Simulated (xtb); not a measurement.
## Energy and gradient calculation, with input and output: C3H7Al

System: C3H7Al.
Method: GFN0-xTB (xtb 6.7.1).

The geometry comes from this level: PBE0-D4/def2-TZVP.

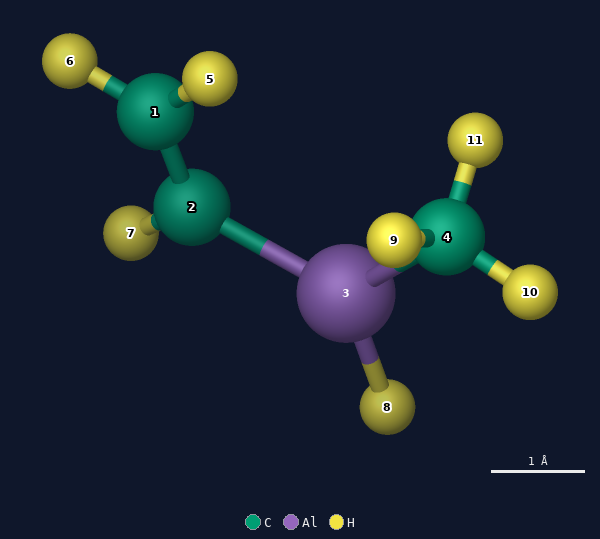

*The structure as given in the input (ball-and-stick view, seen at a tilt; atoms are numbered from 1 in the order of the input). Sticks mark near contacts.*

Bond lengths as drawn: Al–C 1.95 Å, Al–H 1.59 Å, C–C 1.34 Å and C–H 1.09 to 1.10 Å.

**Input (mol.xyz)**
```
11

C     -0.76670     1.71280     0.40590
C      0.02120     0.96810     1.18710
Al     0.69600    -0.74970     0.57270
C      0.19460    -1.36610    -1.21220
H     -1.05660     1.38900    -0.59220
H     -1.16510     2.67900     0.71210
H      0.25550     1.37850     2.17010
H      1.63420    -1.61670     1.52240
H      0.50580    -0.65140    -1.98150
H      0.63870    -2.33310    -1.45930
H     -0.89220    -1.46730    -1.30460
```

Hardware: 1 thread of Intel Xeon (Sapphire Rapids), 192 GiB of memory available, shared host.

Launch command:
```bash
xtb mol.xyz --json --grad --gfn 0 | tee xtb.out
```

**Output**
```
* xtb version 6.7.1
   ID    Z sym.   atoms
    1    6 C      1, 2, 4
    2   13 Al     3
    3    1 H      5-11

           -------------------------------------------------
          |                Calculation Setup                |
           -------------------------------------------------

          program call               : xtb mol.xyz --json --grad --gfn 0
          coordinate file            : mol.xyz
          omp threads                :                     1

           -------------------------------------------------
          |                 G F N 0 - x T B                 |
           -------------------------------------------------

      * Hamiltonian:
        H0-scaling (s, p, d)           2.000000    2.486800    2.270000
        zeta-weighting                 1.000000
      * Dispersion:
        s8                             2.850000
        a1                             0.800000
        a2                             4.600000
        s9                             0.000000
      * Repulsion:
        kExp                           1.500000
        rExp                           1.000000
      * Coulomb:
        alpha                          0.000000
        third order                    atomic
        anisotropic                    false
      * Polar bond correction:
        rad-shift                      0.053700
        strength                      -0.012900
        en-exp                         3.484700
        en-scale                       0.509700

          ...................................................
          :                      SETUP                      :
          :.................................................:
          :  # basis functions                  36          :
          :  # atomic orbitals                  35          :
          :  # shells                           23          :
          :  # electrons                        22          :
          :  electronic temp.          300.0000000     K    :
          :  accuracy                    1.0000000          :
          :  -> integral cutoff          0.2500000E+02      :
          :  -> integral neglect         0.1000000E-07      :
          ...................................................
  Checking positiv definite overlap ...  done.

         #    Occupation            Energy/Eh            Energy/eV
      -------------------------------------------------------------
         1        2.0000           -0.6380205             -17.3614
       ...           ...                  ...                  ...
         5        2.0000           -0.5313257             -14.4581
         6        2.0000           -0.5290813             -14.3970
         7        2.0000           -0.5134910             -13.9728
         8        2.0000           -0.5094355             -13.8624
         9        2.0000           -0.4535750             -12.3424
        10        2.0000           -0.4517375             -12.2924
        11        2.0000           -0.4251811             -11.5698 (HOMO)
        12                         -0.2818225              -7.6688 (LUMO)
        13                         -0.2527389              -6.8774
        14                         -0.1718831              -4.6772
        15                         -0.1710288              -4.6539
        16                         -0.1555555              -4.2329
       ...                                ...                  ...
        35                          1.5672954              42.6483
      -------------------------------------------------------------
                  HL-Gap            0.1433586 Eh            3.9010 eV
             Fermi-level            0.0000000 Eh            0.0000 eV

 EHT (total)                   0 d,  0 h,  0 min,  0.003 sec
 EHT setup                      ...        0 min,  0.000 sec (  2.342%)
 Coordination number            ...        0 min,  0.000 sec (  2.110%)
 EEQ model density              ...        0 min,  0.000 sec (  1.338%)
 D4 Dispersion                  ...        0 min,  0.000 sec (  4.221%)
 Integral evaluation            ...        0 min,  0.001 sec ( 28.943%)
 Cholesky factorization         ...        0 min,  0.000 sec (  2.078%)
 Zeroth order Hamiltonian       ...        0 min,  0.000 sec ( 11.789%)
 Gradient calculation           ...        0 min,  0.001 sec ( 44.450%)

         :::::::::::::::::::::::::::::::::::::::::::::::::::::
         ::                     SUMMARY                     ::
         :::::::::::::::::::::::::::::::::::::::::::::::::::::
         :: total energy             -11.518744218008 Eh    ::
         :: gradient norm              0.014623397897 Eh/a0 ::
         :: HOMO-LUMO gap              3.900984872692 eV    ::
         ::.................................................::
         :: H0 energy                -11.646485462344 Eh    ::
         :: repulsion energy           0.180165080873 Eh    ::
         :: electrostat energy        -0.050108153861 Eh    ::
         :: -> Gsolv                   0.000000000000 Eh    ::
         ::    -> Gsasa                0.000000000000 Eh    ::
         ::    -> Gshift               0.000000000000 Eh    ::
         :: dispersion energy         -0.002315682676 Eh    ::
         :: short-range corr.          0.000000000000 Eh    ::
         :: add. restraining           0.000000000000 Eh    ::
         :: total charge              -0.000000000000 e     ::
         :::::::::::::::::::::::::::::::::::::::::::::::::::::

           -------------------------------------------------
          |                Property Printout                |
           -------------------------------------------------

    * Orbital Energies and Occupations

         #    Occupation            Energy/Eh            Energy/eV
      -------------------------------------------------------------
         1        2.0000           -0.6380205             -17.3614
         2        2.0000           -0.6274398             -17.0735
         3        2.0000           -0.5939836             -16.1631
         4        2.0000           -0.5499716             -14.9655
         5        2.0000           -0.5313257             -14.4581
         6        2.0000           -0.5290813             -14.3970
         7        2.0000           -0.5134910             -13.9728
         8        2.0000           -0.5094355             -13.8624
         9        2.0000           -0.4535750             -12.3424
        10        2.0000           -0.4517375             -12.2924
        11        2.0000           -0.4251811             -11.5698 (HOMO)
        12                         -0.2818225              -7.6688 (LUMO)
        13                         -0.2527389              -6.8774
        14                         -0.1718831              -4.6772
        15                         -0.1710288              -4.6539
        16                         -0.1555555              -4.2329
        17                         -0.1404367              -3.8215
        18                         -0.1335398              -3.6338
        19                         -0.1162778              -3.1641
        20                         -0.0847768              -2.3069
        21                         -0.0800864              -2.1793
        22                         -0.0320167              -0.8712
       ...                                ...                  ...
        35                          1.5672954              42.6483
      -------------------------------------------------------------
                  HL-Gap            0.1433586 Eh            3.9010 eV
             Fermi-level            0.0000000 Eh            0.0000 eV

     #   Z          covCN         q      C6AA      α(0)
     1   6 C        2.883    -0.273    37.393     9.993
     2   6 C        2.747    -0.260    37.013     9.930
     3  13 Al       2.605     0.321   139.777    23.087
     4   6 C        3.613    -0.569    38.905     9.096
     5   1 H        0.925     0.128     1.552     1.948
     6   1 H        0.925     0.124     1.582     1.967
     7   1 H        0.924     0.127     1.557     1.951
     8   1 H        0.869    -0.055     4.235     3.223
     9   1 H        0.924     0.154     1.368     1.829
    10   1 H        0.924     0.150     1.391     1.844
    11   1 H        0.924     0.153     1.369     1.830

 Mol. C6AA /au·bohr⁶  :       1546.500907
 Mol. C8AA /au·bohr⁸  :      60221.811878
 Mol. α(0) /au        :         66.697805

Wiberg/Mayer (AO) data.
largest (>0.10) Wiberg bond orders for each atom

 ---------------------------------------------------------------------------
     #   Z sym  total        # sym  WBO       # sym  WBO       # sym  WBO
 ---------------------------------------------------------------------------
     1   6 C    3.979 --     2 C    1.936     6 H    0.971     5 H    0.964
     2   6 C    3.829 --     1 C    1.936     7 H    0.952     3 Al   0.875
     3  13 Al   2.969 --     4 C    0.919     2 C    0.875     8 H    0.854
     4   6 C    3.781 --    10 H    0.931     9 H    0.925    11 H    0.925
                             3 Al   0.919
     5   1 H    0.987 --     1 C    0.964
     6   1 H    0.991 --     1 C    0.971
     7   1 H    0.997 --     2 C    0.952
     8   1 H    0.895 --     3 Al   0.854
     9   1 H    0.983 --     4 C    0.925
    10   1 H    0.983 --     4 C    0.931
    11   1 H    0.983 --     4 C    0.925
 ---------------------------------------------------------------------------

Topologies differ in total number of bonds
Writing topology from bond orders to xtbtopo.mol

 dipole moment from electron density (au)
     X       Y       Z
  -0.5145   0.3713  -0.6420  total (Debye):    2.294

           -------------------------------------------------
          | TOTAL ENERGY              -11.518744218008 Eh   |
          | GRADIENT NORM               0.014623397897 Eh/α |
          | HOMO-LUMO GAP               3.900984872692 eV   |
           -------------------------------------------------

------------------------------------------------------------------------
------------------------------------------------------------------------
 total:
 *  cpu-time:     0 d,  0 h,  0 min,  0.013 sec
 * ratio c/w:     1.001 speedup
 SCF:
 *  cpu-time:     0 d,  0 h,  0 min,  0.003 sec
 * ratio c/w:     0.999 speedup
```

**Standard error**
```
normal termination of xtb
```

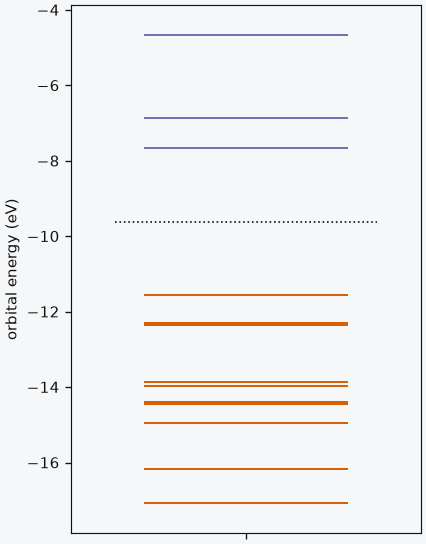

*Orbital energies near the frontier; the dotted line parts filled from empty levels, and levels within 0.02 eV of each other stand side by side.*

Highest filled −11.57 eV, lowest empty −7.67 eV, 3.90 eV apart.

**Summary**

| quantity | value |
| --- | --- |
| outcome | converged |
| electrons treated | 22 |
| total energy | −11.518744 hartree |
| dispersion energy | −0.002316 hartree |
| basis functions | 36 |
| largest force | 0.394 eV/Å |
| HOMO | −11.57 eV |
| LUMO | −7.67 eV |
| dipole moment | 2.29 D |
| peak memory | 0.07 GiB |
